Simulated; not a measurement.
## Geometry relaxation, with input and output: Hf$_{3}$WSi$_{2}$ (part 1 of 2)

Hf$_{3}$WSi$_{2}$ (P6/mmm, 6 atoms in the cell), computed with DFT PBE, scalar-relativistic, plane waves, PAW, no spin polarisation.

The structure was made by a generator, so it may or may not be a known phase. Figures and captions count atoms from 1; the log counts them from 0 in places.

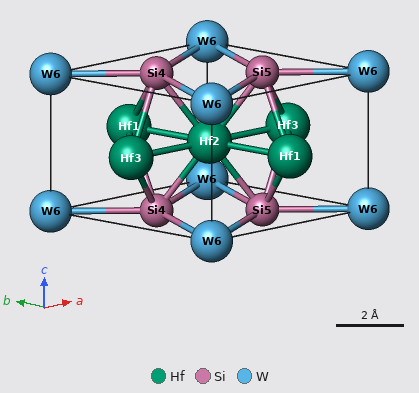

*The input geometry (ball-and-stick view of the cell of the calculation, seen at an oblique angle; atoms are numbered from 1 in the order of the input). An atom can appear more than once, as a periodic image.*

**Input file**
```yaml
crystal:
  lattice:
    - [5.515063523, 0.0, 0.0]
    - [-2.7575317615, 4.7761851144, 0.0]
    - [0.0, 0.0, 4.3888096319]
  atoms:
    - { symbol: Hf, position: [0.5, 0.0, 0.5] }
    - { symbol: Hf, position: [0.5, 0.5, 0.5] }
    - { symbol: Hf, position: [0.0, 0.5, 0.5] }
    - { symbol: Si, position: [0.3333333333, 0.6666666667, 0.0] }
    - { symbol: Si, position: [0.6666666667, 0.3333333333, 0.0] }
    - { symbol: W, position: [0.0, 0.0, 0.0] }
basis:
  ecutwfc: 420
kpoints:
  mp_grid: { grid: [12, 12, 8] }
hamiltonian:
  xc: pbe
scf:
  occupations: { method: gaussian, width: 0.1 }
output:
  forces: true
  stress: true
  eigenvalues: true
  write_density: true
  write_potential: true
  elf: true
  volumetric_format: npy
relax:
  adjacent_minimum: "off"
  f_tol: 0.01
  max_steps: 80
  cell: { stress_tol: 0.05 }
```

Command:
```bash
dft run input.yaml --threads 1 --pin off --max-ram 2560MiB --backend cpu --events-out ev --progress --plain --runs-dir out
```

**What the program printed**
```
Engine: dft, x86_64-unknown-linux-gnu
Pseudopotentials: kind: paw
Pseudopotential: Hf, paw, valence charge 26, recommended cutoff 420 eV (normal), Hf.paw
Pseudopotential: Si, paw, valence charge 4, recommended cutoff 420 eV (normal), Si.paw
Pseudopotential: W, paw, valence charge 14, recommended cutoff 420 eV (normal), W.paw
Functional definition: PBE
  parameter kappa = 0.804
  parameter beta = 0.06672455060314922
  exchange = pbe_x(kappa = kappa, mu = beta*pi^2/3)
  correlation = pbe_c(beta = beta)
Crystal: 6 atoms, lattice volume = 115.605 Å³
Basis set: ecut = 420 eV, 2277 PW (Γ), exchange–correlation on 80×80×60 points (8 copies of the dense FFT grid, shifted against one another)
Bands: 60, of which v1, the nominal top of the filled ones, is band 50 counted from 1 (49 counted from 0)
Symmetry: 24 space group operations
Space group: P6/mmm (ITA 191), of the structure as read, at distance tolerance 4.9e-5 Å
k-points: 95 of 1152
Non-local potential: Hf, projectors of the file, l = 0: 3, l = 1: 2, l = 2: 2, l = 3: 3
Non-local potential: Si, projectors of the file, l = 0: 2, l = 1: 2, l = 2: 2
Non-local potential: W, projectors of the file, l = 0: 3, l = 1: 2, l = 2: 2, l = 3: 1
PAW form: soft (Blöchl's): semilocal exchange-correlation on the pseudo side does not see the compensation charge
PAW one-centre angular grid: Hf, 590 points (default); XC on 64 Gauss nodes
PAW one-centre angular grid: Si, 110 points (default); XC on 64 Gauss nodes
PAW one-centre angular grid: W, 590 points (default); XC on 64 Gauss nodes
Initial density: superposition of atomic densities (neutral atoms: chi_scale 0, normalization atom), corrected by the library's trained network
Initial wavefunctions: pseudopotential atomic-orbital guess
Functional: x = pbe(κ = 0.804, μ = 0.2195149727645171), c = pbe(β = 0.06672455060314922)
SCF iter   1: F=—  HF=-58818.121934 eV  |F-HF|=—  |Δ(HF+E_count)|=         —  Δρ=8.52e-3  dr2=1.82e-1  ethr=1.77e-3  ⟨swp⟩=5.7  Hψ=22626  notcnv=0  defer=3
preconditioner: auto → Kerker (q_TF=auto, 2.663 Å⁻¹)  [metal: Δε(μ)=0.008 eV  Ē_g=14.982 eV  σ=0.100 eV  W_gap=0.05  n_scr=32 (ndim 8)  ℏωp=32.0 eV  f_vac=0.000  D(μ)=4.97/eV (n_scr^D=44)]
SCF iter   2: F=—  HF=-58818.106277 eV  |F-HF|=—  |Δ(HF+E_count)|=   1.57e-2  Δρ=4.97e-3  dr2=6.52e-2  ethr=1.82e-4  ⟨swp⟩=1.0  Hψ=6555  notcnv=0  defer=7
SCF iter   3: F=—  HF=-58818.098524 eV  |F-HF|=—  |Δ(HF+E_count)|=   7.75e-3  Δρ=7.02e-4  dr2=7.21e-4  ethr=6.52e-5  ⟨swp⟩=1.9  Hψ=5871  notcnv=0  defer=7
SCF iter   4: F=—  HF=-58818.098475 eV  |F-HF|=—  |Δ(HF+E_count)|=   4.96e-5  Δρ=3.71e-4  dr2=2.87e-4  ethr=7.21e-7  ⟨swp⟩=2.0  Hψ=10072  notcnv=0  defer=7
SCF iter   5: F=—  HF=-58818.098279 eV  |F-HF|=—  |Δ(HF+E_count)|=   1.96e-4  Δρ=1.35e-4  dr2=4.31e-5  ethr=2.87e-7  ⟨swp⟩=2.0  Hψ=10068  notcnv=0  defer=7
SCF iter   6: F=—  HF=-58818.098358 eV  |F-HF|=—  |Δ(HF+E_count)|=   7.94e-5  Δρ=6.29e-5  dr2=7.70e-6  ethr=4.31e-8  ⟨swp⟩=3.0  Hψ=10434  notcnv=0  defer=7
SCF iter   7: F=—  HF=-58818.098357 eV  |F-HF|=—  |Δ(HF+E_count)|=   1.03e-6  Δρ=1.39e-5  dr2=3.49e-7  ethr=7.70e-9  ⟨swp⟩=2.0  Hψ=6161  notcnv=0  defer=7
SCF iter   8: F=-58818.098357 eV  HF=-58818.098357 eV  |F-HF|=1.10e-8  |Δ(HF+E_count)|=   3.66e-8  Δρ=3.42e-6  dr2=1.64e-8  ethr=1.00e-10  ⟨swp⟩=13.0  Hψ=40479  notcnv=0
SCF 1 converged in 8 iterations: F = -58818.098357 eV  dr2 = 1.64e-8
  greatest PAW one-centre occupation: 1.000 electrons in one spin orbital (limit 2), on the W atom at site 5 (counted from 0), in its partial waves of l = 0
relax step   1: F+E_penalty+E_count = -58818.09835734 eV  Δ(F+E_penalty+E_count) = +0.000e0 eV  max|allowed force component| = 9.637e-19 eV/Å  Δτ_max = 0.0000 Å  P = +0.093 GPa  Ω = 115.605 Å³  (8 SCF iters, dr2 threshold 1.00e-7 eV, accepted)
Crystal: 6 atoms, lattice volume = 115.761 Å³
Initial density: handed on by an earlier stage of this run
Initial wavefunctions: those handed on with the density
iter 1 solved again at ethr=7.77e-7 eV; its pass at ethr=3.10e-3 eV (dr2=7.77e-4 eV) is discarded
SCF iter   1: F=—  HF=-58818.098315 eV  |F-HF|=—  |Δ(HF+E_count)|=         —  Δρ=4.15e-4  dr2=7.69e-4  ethr=7.77e-7  ⟨swp⟩=1.0  Hψ=18299  notcnv=0
preconditioner: auto → Kerker (q_TF=auto, 2.663 Å⁻¹)  [metal: Δε(μ)=0.014 eV  Ē_g=14.955 eV  σ=0.100 eV  W_gap=0.08  n_scr=32 (ndim 8)  ℏωp=32.0 eV  f_vac=0.000  D(μ)=5.08/eV (n_scr^D=44)]
SCF iter   2: F=—  HF=-58818.098283 eV  |F-HF|=—  |Δ(HF+E_count)|=   3.15e-5  Δρ=2.33e-4  dr2=2.51e-4  ethr=7.69e-7  ⟨swp⟩=1.0  Hψ=5700  notcnv=0
SCF iter   3: F=—  HF=-58818.098257 eV  |F-HF|=—  |Δ(HF+E_count)|=   2.62e-5  Δρ=3.27e-5  dr2=2.31e-6  ethr=2.51e-7  ⟨swp⟩=1.3  Hψ=5741  notcnv=0
SCF iter   4: F=—  HF=-58818.098327 eV  |F-HF|=—  |Δ(HF+E_count)|=   6.98e-5  Δρ=2.16e-5  dr2=5.24e-7  ethr=2.31e-9  ⟨swp⟩=2.0  Hψ=10376  notcnv=0
SCF iter   5: F=—  HF=-58818.098326 eV  |F-HF|=—  |Δ(HF+E_count)|=   7.15e-7  Δρ=5.75e-6  dr2=6.26e-8  ethr=5.24e-10  ⟨swp⟩=2.0  Hψ=10366  notcnv=0
SCF iter   6: F=-58818.098326 eV  HF=-58818.098326 eV  |F-HF|=5.76e-9  |Δ(HF+E_count)|=   1.20e-8  Δρ=1.80e-6  dr2=8.32e-9  ethr=5.90e-11  ⟨swp⟩=7.8  Hψ=35012  notcnv=0
SCF 2 converged in 6 iterations: F = -58818.098326 eV  dr2 = 8.32e-9
relax step   2: F+E_penalty+E_count = -58818.09832611 eV  Δ(F+E_penalty+E_count) = +3.123e-5 eV  max|allowed force component| = 3.123e-17 eV/Å  Δτ_max = 0.0000 Å  P = -0.096 GPa  Ω = 115.761 Å³  energy of the carried Pulay correction = -4.053e-5 eV  (6 SCF iters, dr2 threshold 5.90e-8 eV, accepted)
Crystal: 6 atoms, lattice volume = 115.681 Å³
iter 1 solved again at ethr=2.09e-7 eV; its pass at ethr=3.10e-3 eV (dr2=2.09e-4 eV) is discarded
SCF iter   1: F=—  HF=-58818.098309 eV  |F-HF|=—  |Δ(HF+E_count)|=         —  Δρ=2.15e-4  dr2=2.07e-4  ethr=2.09e-7  ⟨swp⟩=1.0  Hψ=18270  notcnv=0
preconditioner: auto → Kerker (q_TF=auto, 2.663 Å⁻¹)  [metal: Δε(μ)=0.012 eV  Ē_g=14.959 eV  σ=0.100 eV  W_gap=0.07  n_scr=32 (ndim 8)  ℏωp=32.0 eV  f_vac=0.000  D(μ)=5.06/eV (n_scr^D=44)]
SCF iter   2: F=—  HF=-58818.098305 eV  |F-HF|=—  |Δ(HF+E_count)|=   4.53e-6  Δρ=1.20e-4  dr2=6.67e-5  ethr=2.07e-7  ⟨swp⟩=1.0  Hψ=5700  notcnv=0
SCF iter   3: F=—  HF=-58818.098377 eV  |F-HF|=—  |Δ(HF+E_count)|=   7.18e-5  Δρ=1.68e-5  dr2=5.86e-7  ethr=6.67e-8  ⟨swp⟩=1.3  Hψ=5745  notcnv=0
SCF iter   4: F=—  HF=-58818.098373 eV  |F-HF|=—  |Δ(HF+E_count)|=   3.37e-6  Δρ=1.10e-5  dr2=1.44e-7  ethr=5.86e-10  ⟨swp⟩=2.0  Hψ=10375  notcnv=0
iter 5 did not close the SCF: its close was put off for the readings that it lacked (scf_convergence_deferred on its scf_iter line)
SCF iter   5: F=-58818.098373 eV  HF=-58818.098373 eV  |F-HF|=1.18e-8  |Δ(HF+E_count)|=   1.49e-7  Δρ=2.97e-6  dr2=1.75e-8  ethr=1.44e-10  ⟨swp⟩=2.0  Hψ=9800  notcnv=0
SCF iter   6: F=-58818.098373 eV  HF=-58818.098373 eV  |F-HF|=1.28e-9  |Δ(HF+E_count)|=   3.71e-9  Δρ=8.54e-7  dr2=1.79e-9  ethr=1.75e-11  ⟨swp⟩=5.5  Hψ=34950  notcnv=0
SCF 3 converged in 6 iterations: F = -58818.098373 eV  dr2 = 1.79e-9
relax step   3: F+E_penalty+E_count = -58818.09837298 eV  Δ(F+E_penalty+E_count) = -4.687e-5 eV  max|allowed force component| = 1.947e-17 eV/Å  Δτ_max = 0.0000 Å  P = -0.004 GPa  Ω = 115.681 Å³  energy of the carried Pulay correction = -1.895e-5 eV  (6 SCF iters, dr2 threshold 3.00e-8 eV, accepted)
Initial wavefunctions: pseudopotential atomic-orbital guess (no wavefunctions were taken with the density)
iter 1 solved again at ethr=1.13e-7 eV; its pass at ethr=3.10e-3 eV (dr2=1.13e-4 eV) is discarded
SCF iter   1: F=—  HF=-58818.098311 eV  |F-HF|=—  |Δ(HF+E_count)|=         —  Δρ=2.23e-6  dr2=3.51e-9  ethr=1.13e-7  ⟨swp⟩=2.8  Hψ=34545  notcnv=0
eigensolver tolerance schedule: the retry pair's looser diagonalisation over-reported the residual by 32038.12 of it (diagonalisation noise at an unbounded share of the residual, at the tolerance the schedule requests for it); recorded, not acted on — ethr = c·dr2/N_el stays at c = 1.0e-1
preconditioner: auto → Kerker (q_TF=auto, 2.663 Å⁻¹)  [metal: Δε(μ)=0.013 eV  Ē_g=14.958 eV  σ=0.100 eV  W_gap=0.07  n_scr=32 (ndim 8)  ℏωp=32.0 eV  f_vac=0.000  D(μ)=5.07/eV (n_scr^D=44)]
SCF iter   2: F=—  HF=-58818.098391 eV  |F-HF|=—  |Δ(HF+E_count)|=   8.03e-5  Δρ=9.82e-7  dr2=1.68e-9  ethr=3.51e-12  ⟨swp⟩=4.0  Hψ=17330  notcnv=0
SCF iter   3: F=—  HF=-58818.098391 eV  |F-HF|=—  |Δ(HF+E_count)|=  5.82e-11  Δρ=6.39e-7  dr2=7.99e-10  ethr=1.68e-12  ⟨swp⟩=1.0  Hψ=5700  notcnv=0
SCF iter   4: F=—  HF=-58818.098391 eV  |F-HF|=—  |Δ(HF+E_count)|=  4.37e-11  Δρ=2.01e-7  dr2=1.11e-10  ethr=1.00e-12  ⟨swp⟩=2.0  Hψ=8865  notcnv=0
iter 5 did not close the SCF: its close was put off for the readings that it lacked (scf_convergence_deferred on its scf_iter line)
SCF iter   5: F=-58818.098391 eV  HF=-58818.098391 eV  |F-HF|=2.91e-11  |Δ(HF+E_count)|=  8.73e-11  Δρ=1.47e-7  dr2=2.73e-11  ethr=1.00e-12  ⟨swp⟩=2.2  Hψ=8828  notcnv=0
SCF iter   6: F=-58818.098391 eV  HF=-58818.098391 eV  |F-HF|=2.91e-11  |Δ(HF+E_count)|=  2.18e-11  Δρ=2.68e-8  dr2=1.38e-12  ethr=1.00e-12  ⟨swp⟩=4.3  Hψ=26202  notcnv=0
SCF 4 converged in 6 iterations: F = -58818.098391 eV  dr2 = 1.38e-12
relax step   4: F+E_penalty+E_count = -58818.09839087 eV  Δ(F+E_penalty+E_count) = -1.789e-5 eV  max|allowed force component| = 1.831e-17 eV/Å  Δτ_max = 0.0000 Å  P = -0.004 GPa  Ω = 115.681 Å³  stress off target by 8.75e-3 GPa  SCF on the basis re-selected at this cell (its energy is not comparable with the rows above)  (6 SCF iters)
```

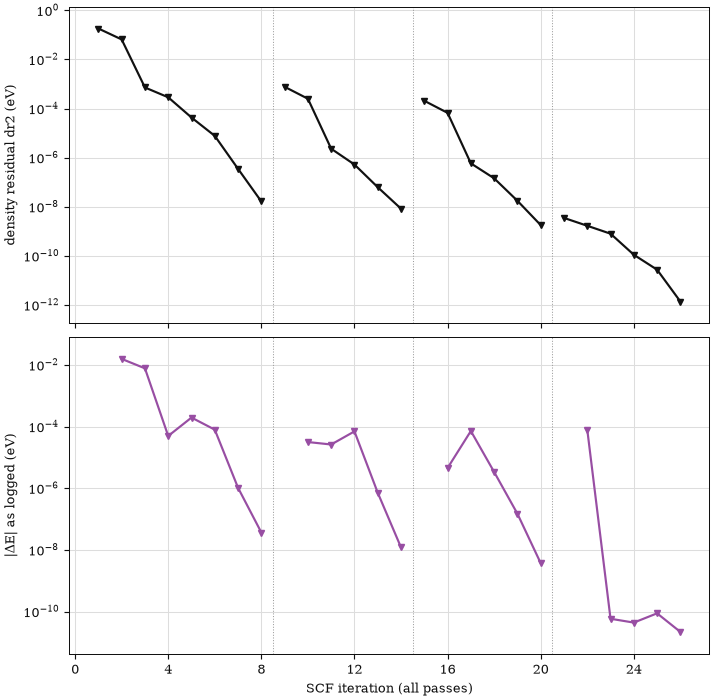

*Convergence of the self-consistent field: density residual dr2 and size of the energy change against the SCF iteration. The dotted lines part the SCF passes of the relaxation: geometry steps, rejected trials and re-solves on a re-selected basis.*

The passes take 8, 6, 6 and 6 iterations.

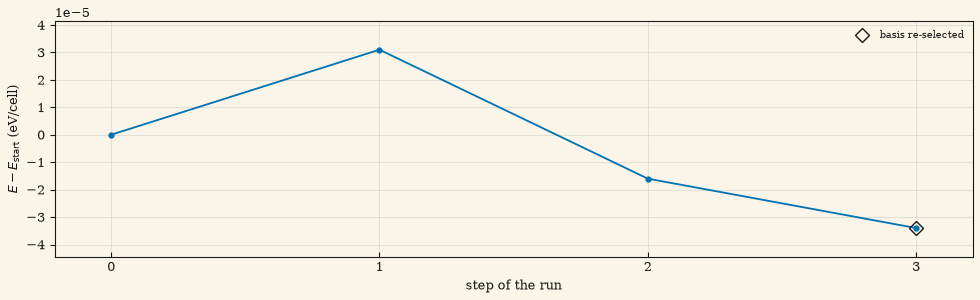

*Progress of the relaxation, step by step (the first geometry is step 0 here and step 1 in the log).*

The atoms keep their places relative to the cell (all moves are under 0.005 Å). The volume changes by +0.1 %, with a = b stay at 5.515 Å, c 4.389 → 4.391 Å (+0.1 %). The space group stays P6/mmm (No. 191). The energy falls by next to nothing (0.0 meV per cell of the calculation) in 2 geometry steps. All forces vanish by symmetry, so only the cell relaxes. Pressure: 0.09 GPa at the start and 0.00 GPa at the end. A last SCF at the same geometry on a re-selected plane-wave basis shifts the energy by next to nothing (0.0 meV per cell of the calculation). (Atoms are counted from 1 in the order of the input.)

```
basis re-selected at this cell: Δ(F+E_penalty+E_count) = -1.789e-5 eV, ΔP = +0.000 GPa vs the last step (what re-selecting the basis moved, of the pressure what is left beyond the Pulay correction that the steps carried, after the strain that the cell walked since its last selection, with what the two solves' SCF thresholds leave and, on support functions, any second-order correction that the steps lacked; it is no measure of the basis error at this ecutwfc). This SCF's stress stands 8.75e-3 GPa from its target on what of the cell is left free (relax.cell.stress_tol is 5.00e-2 GPa) and its largest allowed force component is 1.83e-17 eV/Å (relax.f_tol is 1.00e-2 eV/Å): within both
SCF converged after 6 iterations
Free energy (F): -58818.098391 eV
Harris-Foulkes:  -58818.098391 eV  (|F-HF|=2.91e-11)
Internal energy: -58818.073055 eV  (E = F + TS)
E sigma→0 (E₀):  -58818.085723 eV
Entropy (-TS):   -0.025336 eV (-4.223 meV/atom)
Fermi energy:    16.553407 eV
--- Per-component energies (eV) ---
  E_band       = -174.825759
  E_kinetic    = 1810.339447
  E_local      = -19863.230870  (includes V_loc(G=0)·N_el)
  E_nonlocal   = -3678.238235
  E_hartree    = 9280.330885
  E_xc         = -1279.063566
  E_vxc        = -1133.088773  (∫ρ·V_xc dr)
  E_paw        = -30374.622493  (= ΣΔE_a)
  E_vpaw       = 4128.731022  (= ΣTr[D̂ρ^β])
  E_aug_tail   = -0.000049  (compensation charges beyond the density's cutoff)
  E_ewald      = -14713.588173
  E_smearing   = -0.025336  (= −TS)
  E_closure    = 0.000000  (closes the sum)
  Σ components = -58818.098391   (vs F -58818.098391, Δ=0.00e0)
```

The PBE cell relaxation behind this (6 atoms in its input) took 5.6 min of wall time on one thread of Intel Xeon at 2.5 GHz (Skylake/Cascade Lake), with a peak memory of 0.76 GiB. The host was shared with other jobs. The program was a development build.
